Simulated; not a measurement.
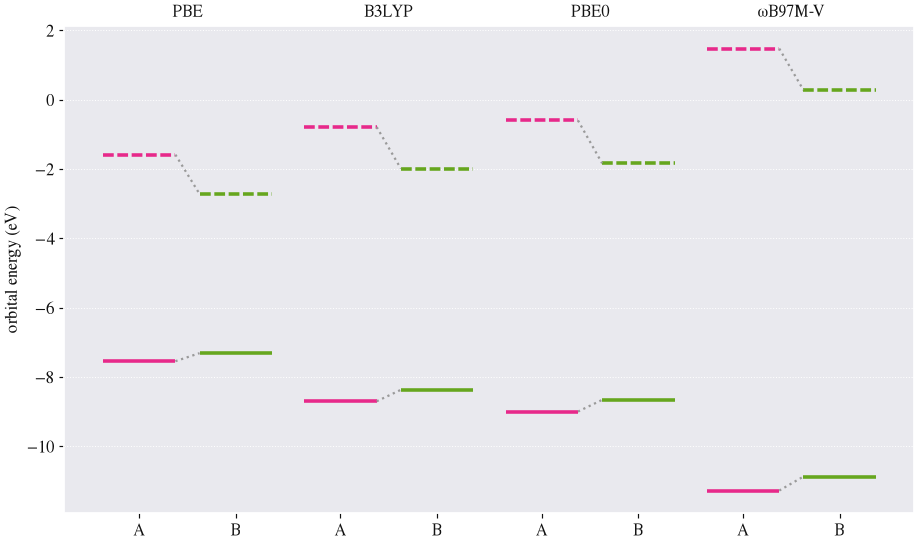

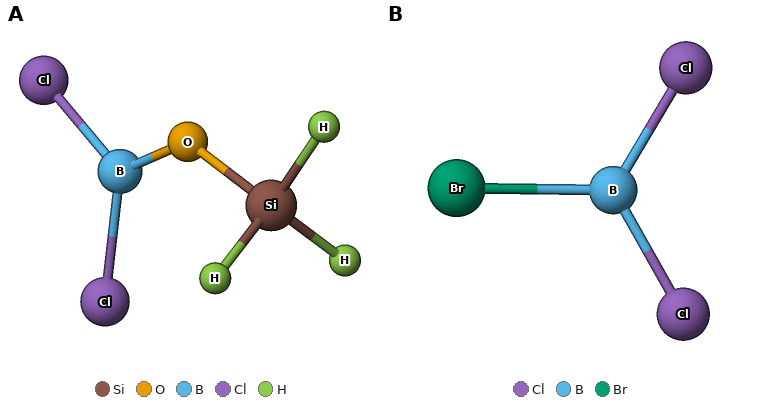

One change: A, BSiH₃OCl₂ (SMILES [SiH3]OB(Cl)Cl), becomes B, BBrCl₂ (SMILES ClB(Cl)Br). SiH₃O (bound through O) on B is replaced by Br. HOMO (solid) and LUMO (dashed) computed in def2-TZVPP at PBE0-D4/def2-TZVP geometries, both minima by their frequencies, gas phase. Empty levels above zero depend strongly on the basis.

What does the change do to HOMO and LUMO?

Answer. PBE: the HOMO rises by 0.23 eV, the LUMO falls by 1.13 eV, and the separation goes from 5.96 to 4.59 eV. B3LYP: the HOMO rises by 0.33 eV, the LUMO falls by 1.20 eV, and the separation goes from 7.91 to 6.38 eV. PBE0: the HOMO rises by 0.34 eV, the LUMO falls by 1.24 eV, and the separation goes from 8.40 to 6.83 eV. ωB97M-V: the HOMO rises by 0.40 eV, the LUMO falls by 1.20 eV, and the separation goes from 12.75 to 11.15 eV.

Do the functionals agree on the effect?

Answer. They agree on the direction for both levels; the HOMO shift lies between 0.23 and 0.40 eV and the LUMO shift between −1.24 and −1.13 eV, while the separations themselves differ by up to 6.8 eV between functionals.

Caveats: one conformer of each flexible molecule.
